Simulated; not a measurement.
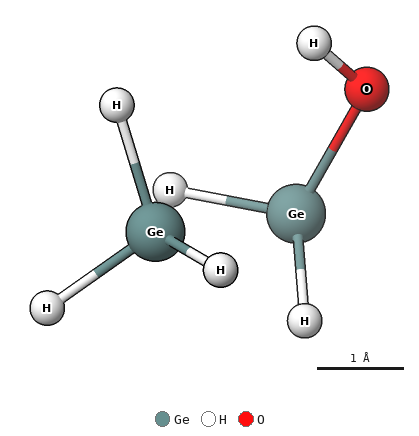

Fig. 1: The input geometry (ball-and-stick view, seen at a tilt). Sticks mark near contacts. Bond lengths as drawn: Ge–H 1.56 to 1.57 Å, Ge–O 1.82 Å and H–O 0.98 Å.

Run report: Ge2H6O, molecular dynamics (part 1 of 3)

The run: molecular dynamics of Ge2H6O. Method and program: RKS PBE-D4/def2-SVP.

It belongs to a series of runs on one base structure; here: dynamics from the highest image of the converged band.

What the program printed:
```
Engine: dft, x86_64-unknown-linux-gnu
Functional definition: PBE
  parameter kappa = 0.804
  parameter beta = 0.06672455060314922
  exchange = pbe_x(kappa = kappa, mu = beta*pi^2/3)
  correlation = pbe_c(beta = beta)
1193 factors; their error is unknown
mean field evaluation 1: about -115138.3752 eV, gradient 6.0e1 eV
mean field evaluation 2: about -115050.2545 eV, gradient 1.7e2 eV
mean field evaluation 4: about -115142.2153 eV, gradient 2.3e1 eV
mean field evaluation 8: about -115144.4029 eV, gradient 2.1e-1 eV
mean field evaluation 16: about -115144.3303 eV, gradient 2.2e-4 eV
mean field -115144.33025863 eV, -4231.4760893745 hartree, gradient 4.0e-5 eV, S^2 0.000000; 0 other end points of the search recorded, 0 dependent functions left out
the calculation of the forces begins
reference -115144.33029490 eV, -4231.4760907073 hartree; 39, 39 occupied and 69, 69 virtual orbitals, 1193 factors
md step     0: t =     0.00 fs  T =   100.0 K  F+E_penalty+E_count = -115144.50073418 eV  E_kin = 0.090482 eV  conserved = -115144.41025218 eV  (27 SCF iters)
these checks for a lower state are left out or cut short: starts, cluster_reference, orbital_swaps, neighbouring_geometries, increment
1193 factors; their error is unknown
mean field -115144.32713040 eV, -4231.4759744140 hartree, gradient 8.0e-5 eV, S^2 0.000000; 0 other end points of the search recorded, 0 dependent functions left out
the calculation of the forces begins
reference -115144.32716660 eV, -4231.4759757444 hartree; 39, 39 occupied and 69, 69 virtual orbitals, 1193 factors
md step     1: t =     0.50 fs  T =    96.7 K  F+E_penalty+E_count = -115144.49764712 eV  E_kin = 0.087453 eV  conserved = -115144.41019371 eV  (27 SCF iters)
[... from here on the SCF iterations and repeated set-up lines of each step are left out, up to the last step ...]
md step     2: t =     1.00 fs  T =    87.7 K  F+E_penalty+E_count = -115144.48931666 eV  E_kin = 0.079317 eV  conserved = -115144.40999932 eV  (27 SCF iters)
md step     3: t =     1.50 fs  T =    76.3 K  F+E_penalty+E_count = -115144.47880223 eV  E_kin = 0.069047 eV  conserved = -115144.40975503 eV  (27 SCF iters)
md step     4: t =     2.00 fs  T =    66.6 K  F+E_penalty+E_count = -115144.46988403 eV  E_kin = 0.060297 eV  conserved = -115144.40958720 eV  (27 SCF iters)
md step     5: t =     2.50 fs  T =    61.4 K  F+E_penalty+E_count = -115144.46515501 eV  E_kin = 0.055576 eV  conserved = -115144.40957908 eV  (27 SCF iters)
md step     6: t =     3.00 fs  T =    60.9 K  F+E_penalty+E_count = -115144.46478046 eV  E_kin = 0.055071 eV  conserved = -115144.40970951 eV  (27 SCF iters)
md step     7: t =     3.50 fs  T =    62.9 K  F+E_penalty+E_count = -115144.46680021 eV  E_kin = 0.056924 eV  conserved = -115144.40987621 eV  (27 SCF iters)
md step     8: t =     4.00 fs  T =    64.8 K  F+E_penalty+E_count = -115144.46864767 eV  E_kin = 0.058671 eV  conserved = -115144.40997626 eV  (27 SCF iters)
md step     9: t =     4.50 fs  T =    64.9 K  F+E_penalty+E_count = -115144.46871550 eV  E_kin = 0.058746 eV  conserved = -115144.40996984 eV  (27 SCF iters)
md step    10: t =     5.00 fs  T =    63.2 K  F+E_penalty+E_count = -115144.46702227 eV  E_kin = 0.057141 eV  conserved = -115144.40988130 eV  (27 SCF iters)
md step    11: t =     5.50 fs  T =    60.9 K  F+E_penalty+E_count = -115144.46488080 eV  E_kin = 0.055113 eV  conserved = -115144.40976806 eV  (27 SCF iters)
md step    12: t =     6.00 fs  T =    60.1 K  F+E_penalty+E_count = -115144.46402790 eV  E_kin = 0.054342 eV  conserved = -115144.40968555 eV  (28 SCF iters)
md step    13: t =     6.50 fs  T =    62.0 K  F+E_penalty+E_count = -115144.46574286 eV  E_kin = 0.056073 eV  conserved = -115144.40967014 eV  (28 SCF iters)
md step    14: t =     7.00 fs  T =    66.9 K  F+E_penalty+E_count = -115144.47025572 eV  E_kin = 0.060522 eV  conserved = -115144.40973345 eV  (27 SCF iters)
md step    15: t =     7.50 fs  T =    73.7 K  F+E_penalty+E_count = -115144.47654947 eV  E_kin = 0.066686 eV  conserved = -115144.40986311 eV  (28 SCF iters)
md step    16: t =     8.00 fs  T =    80.2 K  F+E_penalty+E_count = -115144.48256495 eV  E_kin = 0.072542 eV  conserved = -115144.41002293 eV  (27 SCF iters)
md step    17: t =     8.50 fs  T =    83.6 K  F+E_penalty+E_count = -115144.48579794 eV  E_kin = 0.075642 eV  conserved = -115144.41015568 eV  (27 SCF iters)
md step    18: t =     9.00 fs  T =    81.8 K  F+E_penalty+E_count = -115144.48422142 eV  E_kin = 0.074027 eV  conserved = -115144.41019487 eV  (26 SCF iters)
md step    19: t =     9.50 fs  T =    74.3 K  F+E_penalty+E_count = -115144.47730742 eV  E_kin = 0.067211 eV  conserved = -115144.41009659 eV  (29 SCF iters)
md step    20: t =    10.00 fs  T =    62.8 K  F+E_penalty+E_count = -115144.46666925 eV  E_kin = 0.056793 eV  conserved = -115144.40987651 eV  (27 SCF iters)
md step    21: t =    10.50 fs  T =    51.0 K  F+E_penalty+E_count = -115144.45576207 eV  E_kin = 0.046135 eV  conserved = -115144.40962692 eV  (27 SCF iters)
md step    22: t =    11.00 fs  T =    43.1 K  F+E_penalty+E_count = -115144.44844351 eV  E_kin = 0.038968 eV  conserved = -115144.40947563 eV  (28 SCF iters)
md step    23: t =    11.50 fs  T =    41.5 K  F+E_penalty+E_count = -115144.44704252 eV  E_kin = 0.037542 eV  conserved = -115144.40950030 eV  (28 SCF iters)
md step    24: t =    12.00 fs  T =    45.9 K  F+E_penalty+E_count = -115144.45120265 eV  E_kin = 0.041533 eV  conserved = -115144.40966915 eV  (27 SCF iters)
md step    25: t =    12.50 fs  T =    53.6 K  F+E_penalty+E_count = -115144.45834655 eV  E_kin = 0.048477 eV  conserved = -115144.40986950 eV  (27 SCF iters)
md step    26: t =    13.00 fs  T =    61.2 K  F+E_penalty+E_count = -115144.46535889 eV  E_kin = 0.055366 eV  conserved = -115144.40999283 eV  (27 SCF iters)
md step    27: t =    13.50 fs  T =    66.6 K  F+E_penalty+E_count = -115144.47024884 eV  E_kin = 0.060251 eV  conserved = -115144.40999778 eV  (27 SCF iters)
md step    28: t =    14.00 fs  T =    69.5 K  F+E_penalty+E_count = -115144.47283830 eV  E_kin = 0.062927 eV  conserved = -115144.40991147 eV  (27 SCF iters)
md step    29: t =    14.50 fs  T =    71.4 K  F+E_penalty+E_count = -115144.47439550 eV  E_kin = 0.064601 eV  conserved = -115144.40979468 eV  (27 SCF iters)
md step    30: t =    15.00 fs  T =    74.1 K  F+E_penalty+E_count = -115144.47671299 eV  E_kin = 0.067007 eV  conserved = -115144.40970598 eV  (27 SCF iters)
md step    31: t =    15.50 fs  T =    79.0 K  F+E_penalty+E_count = -115144.48117856 eV  E_kin = 0.071495 eV  conserved = -115144.40968331 eV  (27 SCF iters)
md step    32: t =    16.00 fs  T =    86.7 K  F+E_penalty+E_count = -115144.48815724 eV  E_kin = 0.078419 eV  conserved = -115144.40973829 eV  (27 SCF iters)
md step    33: t =    16.50 fs  T =    96.1 K  F+E_penalty+E_count = -115144.49679450 eV  E_kin = 0.086938 eV  conserved = -115144.40985691 eV  (27 SCF iters)
md step    34: t =    17.00 fs  T =   105.3 K  F+E_penalty+E_count = -115144.50524833 eV  E_kin = 0.095249 eV  conserved = -115144.40999954 eV  (27 SCF iters)
md step    35: t =    17.50 fs  T =   111.9 K  F+E_penalty+E_count = -115144.51133029 eV  E_kin = 0.101224 eV  conserved = -115144.41010670 eV  (27 SCF iters)
md step    36: t =    18.00 fs  T =   114.2 K  F+E_penalty+E_count = -115144.51345811 eV  E_kin = 0.103345 eV  conserved = -115144.41011316 eV  (27 SCF iters)
md step    37: t =    18.50 fs  T =   112.4 K  F+E_penalty+E_count = -115144.51165529 eV  E_kin = 0.101674 eV  conserved = -115144.40998115 eV  (27 SCF iters)
md step    38: t =    19.00 fs  T =   108.7 K  F+E_penalty+E_count = -115144.50808723 eV  E_kin = 0.098349 eV  conserved = -115144.40973820 eV  (27 SCF iters)
md step    39: t =    19.50 fs  T =   107.3 K  F+E_penalty+E_count = -115144.50657796 eV  E_kin = 0.097089 eV  conserved = -115144.40948857 eV  (27 SCF iters)
md step    40: t =    20.00 fs  T =   112.3 K  F+E_penalty+E_count = -115144.51099640 eV  E_kin = 0.101634 eV  conserved = -115144.40936226 eV  (27 SCF iters)
md step    41: t =    20.50 fs  T =   125.8 K  F+E_penalty+E_count = -115144.52329311 eV  E_kin = 0.113867 eV  conserved = -115144.40942638 eV  (29 SCF iters)
md step    42: t =    21.00 fs  T =   146.8 K  F+E_penalty+E_count = -115144.54250401 eV  E_kin = 0.132872 eV  conserved = -115144.40963221 eV  (27 SCF iters)
md step    43: t =    21.50 fs  T =   172.0 K  F+E_penalty+E_count = -115144.56547269 eV  E_kin = 0.155618 eV  conserved = -115144.40985464 eV  (27 SCF iters)
md step    44: t =    22.00 fs  T =   197.5 K  F+E_penalty+E_count = -115144.58872774 eV  E_kin = 0.178746 eV  conserved = -115144.40998178 eV  (27 SCF iters)
md step    45: t =    22.50 fs  T =   221.3 K  F+E_penalty+E_count = -115144.61020493 eV  E_kin = 0.200230 eV  conserved = -115144.40997475 eV  (27 SCF iters)
md step    46: t =    23.00 fs  T =   243.2 K  F+E_penalty+E_count = -115144.62990419 eV  E_kin = 0.220041 eV  conserved = -115144.40986353 eV  (27 SCF iters)
md step    47: t =    23.50 fs  T =   265.0 K  F+E_penalty+E_count = -115144.64947535 eV  E_kin = 0.239764 eV  conserved = -115144.40971152 eV  (27 SCF iters)
md step    48: t =    24.00 fs  T =   289.2 K  F+E_penalty+E_count = -115144.67125636 eV  E_kin = 0.261677 eV  conserved = -115144.40957973 eV  (27 SCF iters)
md step    49: t =    24.50 fs  T =   318.1 K  F+E_penalty+E_count = -115144.69730489 eV  E_kin = 0.287795 eV  conserved = -115144.40950984 eV  (27 SCF iters, 3 dispersion substeps)
md step    50: t =    25.00 fs  T =   352.8 K  F+E_penalty+E_count = -115144.72872408 eV  E_kin = 0.319206 eV  conserved = -115144.40951777 eV  (27 SCF iters, 3 dispersion substeps)
md step    51: t =    25.50 fs  T =   393.2 K  F+E_penalty+E_count = -115144.76539771 eV  E_kin = 0.355804 eV  conserved = -115144.40959410 eV  (26 SCF iters, 3 dispersion substeps)
md step    52: t =    26.00 fs  T =   438.2 K  F+E_penalty+E_count = -115144.80615711 eV  E_kin = 0.396454 eV  conserved = -115144.40970292 eV  (26 SCF iters, 3 dispersion substeps)
md step    53: t =    26.50 fs  T =   485.8 K  F+E_penalty+E_count = -115144.84937552 eV  E_kin = 0.439589 eV  conserved = -115144.40978660 eV  (26 SCF iters, 3 dispersion substeps)
md step    54: t =    27.00 fs  T =   535.0 K  F+E_penalty+E_count = -115144.89388993 eV  E_kin = 0.484106 eV  conserved = -115144.40978348 eV  (26 SCF iters, 3 dispersion substeps)
md step    55: t =    27.50 fs  T =   586.1 K  F+E_penalty+E_count = -115144.93994594 eV  E_kin = 0.530282 eV  conserved = -115144.40966425 eV  (26 SCF iters, 3 dispersion substeps)
md step    56: t =    28.00 fs  T =   641.2 K  F+E_penalty+E_count = -115144.98960972 eV  E_kin = 0.580142 eV  conserved = -115144.40946786 eV  (26 SCF iters, 3 dispersion substeps)
md step    57: t =    28.50 fs  T =   703.8 K  F+E_penalty+E_count = -115145.04610767 eV  E_kin = 0.636800 eV  conserved = -115144.40930785 eV  (26 SCF iters, 3 dispersion substeps)
md step    58: t =    29.00 fs  T =   776.7 K  F+E_penalty+E_count = -115145.11209121 eV  E_kin = 0.702782 eV  conserved = -115144.40930971 eV  (26 SCF iters, 3 dispersion substeps)
md step    59: t =    29.50 fs  T =   860.1 K  F+E_penalty+E_count = -115145.18776222 eV  E_kin = 0.778243 eV  conserved = -115144.40951932 eV  (26 SCF iters, 3 dispersion substeps)
md step    60: t =    30.00 fs  T =   950.8 K  F+E_penalty+E_count = -115145.27019036 eV  E_kin = 0.860322 eV  conserved = -115144.40986792 eV  (26 SCF iters, 3 dispersion substeps)
md step    61: t =    30.50 fs  T =  1043.5 K  F+E_penalty+E_count = -115145.35435834 eV  E_kin = 0.944137 eV  conserved = -115144.41022147 eV  (26 SCF iters, 3 dispersion substeps)
md step    62: t =    31.00 fs  T =  1132.5 K  F+E_penalty+E_count = -115145.43517025 eV  E_kin = 1.024696 eV  conserved = -115144.41047451 eV  (26 SCF iters, 3 dispersion substeps)
md step    63: t =    31.50 fs  T =  1214.0 K  F+E_penalty+E_count = -115145.50907932 eV  E_kin = 1.098482 eV  conserved = -115144.41059724 eV  (28 SCF iters, 3 dispersion substeps)
md step    64: t =    32.00 fs  T =  1286.4 K  F+E_penalty+E_count = -115145.57458688 eV  E_kin = 1.163963 eV  conserved = -115144.41062377 eV  (26 SCF iters, 3 dispersion substeps)
md step    65: t =    32.50 fs  T =  1349.6 K  F+E_penalty+E_count = -115145.63174713 eV  E_kin = 1.221134 eV  conserved = -115144.41061319 eV  (26 SCF iters, 3 dispersion substeps)
md step    66: t =    33.00 fs  T =  1404.3 K  F+E_penalty+E_count = -115145.68124926 eV  E_kin = 1.270634 eV  conserved = -115144.41061550 eV  (26 SCF iters, 3 dispersion substeps)
md step    67: t =    33.50 fs  T =  1451.0 K  F+E_penalty+E_count = -115145.72358341 eV  E_kin = 1.312921 eV  conserved = -115144.41066221 eV  (25 SCF iters, 3 dispersion substeps)
md step    68: t =    34.00 fs  T =  1489.5 K  F+E_penalty+E_count = -115145.75851821 eV  E_kin = 1.347757 eV  conserved = -115144.41076157 eV  (25 SCF iters, 3 dispersion substeps)
md step    69: t =    34.50 fs  T =  1518.6 K  F+E_penalty+E_count = -115145.78496092 eV  E_kin = 1.374063 eV  conserved = -115144.41089786 eV  (25 SCF iters, 3 dispersion substeps)
md step    70: t =    35.00 fs  T =  1536.4 K  F+E_penalty+E_count = -115145.80120545 eV  E_kin = 1.390175 eV  conserved = -115144.41103072 eV  (25 SCF iters, 3 dispersion substeps)
md step    71: t =    35.50 fs  T =  1541.1 K  F+E_penalty+E_count = -115145.80556404 eV  E_kin = 1.394458 eV  conserved = -115144.41110600 eV  (25 SCF iters, 3 dispersion substeps)
md step    72: t =    36.00 fs  T =  1532.0 K  F+E_penalty+E_count = -115145.79725253 eV  E_kin = 1.386184 eV  conserved = -115144.41106868 eV  (25 SCF iters, 3 dispersion substeps)
md step    73: t =    36.50 fs  T =  1510.0 K  F+E_penalty+E_count = -115145.77722032 eV  E_kin = 1.366319 eV  conserved = -115144.41090124 eV  (25 SCF iters, 3 dispersion substeps)
md step    74: t =    37.00 fs  T =  1478.4 K  F+E_penalty+E_count = -115145.74836821 eV  E_kin = 1.337713 eV  conserved = -115144.41065549 eV  (25 SCF iters, 3 dispersion substeps)
md step    75: t =    37.50 fs  T =  1441.4 K  F+E_penalty+E_count = -115145.71469377 eV  E_kin = 1.304246 eV  conserved = -115144.41044803 eV  (25 SCF iters, 3 dispersion substeps)
md step    76: t =    38.00 fs  T =  1402.6 K  F+E_penalty+E_count = -115145.67950833 eV  E_kin = 1.269116 eV  conserved = -115144.41039278 eV  (27 SCF iters, 3 dispersion substeps)
md step    77: t =    38.50 fs  T =  1363.0 K  F+E_penalty+E_count = -115145.64374692 eV  E_kin = 1.233234 eV  conserved = -115144.41051289 eV  (27 SCF iters, 3 dispersion substeps)
md step    78: t =    39.00 fs  T =  1320.6 K  F+E_penalty+E_count = -115145.60562468 eV  E_kin = 1.194904 eV  conserved = -115144.41072105 eV  (27 SCF iters, 3 dispersion substeps)
md step    79: t =    39.50 fs  T =  1272.1 K  F+E_penalty+E_count = -115145.56194805 eV  E_kin = 1.151064 eV  conserved = -115144.41088422 eV  (25 SCF iters, 3 dispersion substeps)
md step    80: t =    40.00 fs  T =  1214.9 K  F+E_penalty+E_count = -115145.51013703 eV  E_kin = 1.099225 eV  conserved = -115144.41091203 eV  (25 SCF iters, 3 dispersion substeps)
md step    81: t =    40.50 fs  T =  1148.1 K  F+E_penalty+E_count = -115145.44965121 eV  E_kin = 1.038857 eV  conserved = -115144.41079372 eV  (24 SCF iters, 3 dispersion substeps)
md step    82: t =    41.00 fs  T =  1073.8 K  F+E_penalty+E_count = -115145.38221457 eV  E_kin = 0.971633 eV  conserved = -115144.41058149 eV  (27 SCF iters, 3 dispersion substeps)
md step    83: t =    41.50 fs  T =   995.5 K  F+E_penalty+E_count = -115145.31107358 eV  E_kin = 0.900729 eV  conserved = -115144.41034435 eV  (26 SCF iters, 3 dispersion substeps)
md step    84: t =    42.00 fs  T =   917.0 K  F+E_penalty+E_count = -115145.23990774 eV  E_kin = 0.829764 eV  conserved = -115144.41014332 eV  (26 SCF iters, 3 dispersion substeps)
md step    85: t =    42.50 fs  T =   842.0 K  F+E_penalty+E_count = -115145.17185818 eV  E_kin = 0.761844 eV  conserved = -115144.41001444 eV  (28 SCF iters, 3 dispersion substeps)
md step    86: t =    43.00 fs  T =   772.5 K  F+E_penalty+E_count = -115145.10892947 eV  E_kin = 0.698961 eV  conserved = -115144.40996808 eV  (27 SCF iters, 3 dispersion substeps)
md step    87: t =    43.50 fs  T =   709.4 K  F+E_penalty+E_count = -115145.05182710 eV  E_kin = 0.641842 eV  conserved = -115144.40998535 eV  (27 SCF iters, 3 dispersion substeps)
md step    88: t =    44.00 fs  T =   652.3 K  F+E_penalty+E_count = -115145.00025539 eV  E_kin = 0.590232 eV  conserved = -115144.41002368 eV  (27 SCF iters, 3 dispersion substeps)
md step    89: t =    44.50 fs  T =   600.8 K  F+E_penalty+E_count = -115144.95362633 eV  E_kin = 0.543606 eV  conserved = -115144.41001996 eV  (26 SCF iters, 3 dispersion substeps)
md step    90: t =    45.00 fs  T =   554.9 K  F+E_penalty+E_count = -115144.91204273 eV  E_kin = 0.502128 eV  conserved = -115144.40991447 eV  (27 SCF iters, 3 dispersion substeps)
md step    91: t =    45.50 fs  T =   516.7 K  F+E_penalty+E_count = -115144.87717720 eV  E_kin = 0.467483 eV  conserved = -115144.40969413 eV  (27 SCF iters, 3 dispersion substeps)
md step    92: t =    46.00 fs  T =   489.6 K  F+E_penalty+E_count = -115144.85245050 eV  E_kin = 0.443032 eV  conserved = -115144.40941816 eV  (28 SCF iters, 3 dispersion substeps)
md step    93: t =    46.50 fs  T =   478.4 K  F+E_penalty+E_count = -115144.84208293 eV  E_kin = 0.432874 eV  conserved = -115144.40920872 eV  (25 SCF iters, 3 dispersion substeps)
md step    94: t =    47.00 fs  T =   486.4 K  F+E_penalty+E_count = -115144.84924297 eV  E_kin = 0.440064 eV  conserved = -115144.40917896 eV  (26 SCF iters, 3 dispersion substeps)
md step    95: t =    47.50 fs  T =   513.9 K  F+E_penalty+E_count = -115144.87437800 eV  E_kin = 0.465030 eV  conserved = -115144.40934839 eV  (26 SCF iters, 3 dispersion substeps)
md step    96: t =    48.00 fs  T =   558.4 K  F+E_penalty+E_count = -115144.91492001 eV  E_kin = 0.505288 eV  conserved = -115144.40963186 eV  (26 SCF iters, 3 dispersion substeps)
md step    97: t =    48.50 fs  T =   615.2 K  F+E_penalty+E_count = -115144.96654415 eV  E_kin = 0.556637 eV  conserved = -115144.40990751 eV  (24 SCF iters, 3 dispersion substeps)
```

Timing: the PBE-D4/def2-SVP dynamics run behind this (9 atoms in its input) took 2.5 min of wall time on 4 threads of AMD EPYC 7B13 (Zen 3), with a peak memory of 0.18 GiB. Command: `dft run input.yaml --threads 4 --pin off --max-ram 5120MiB --backend cpu --events-out ev --progress --plain --runs-dir out`. The host was shared, and the program was a development build.
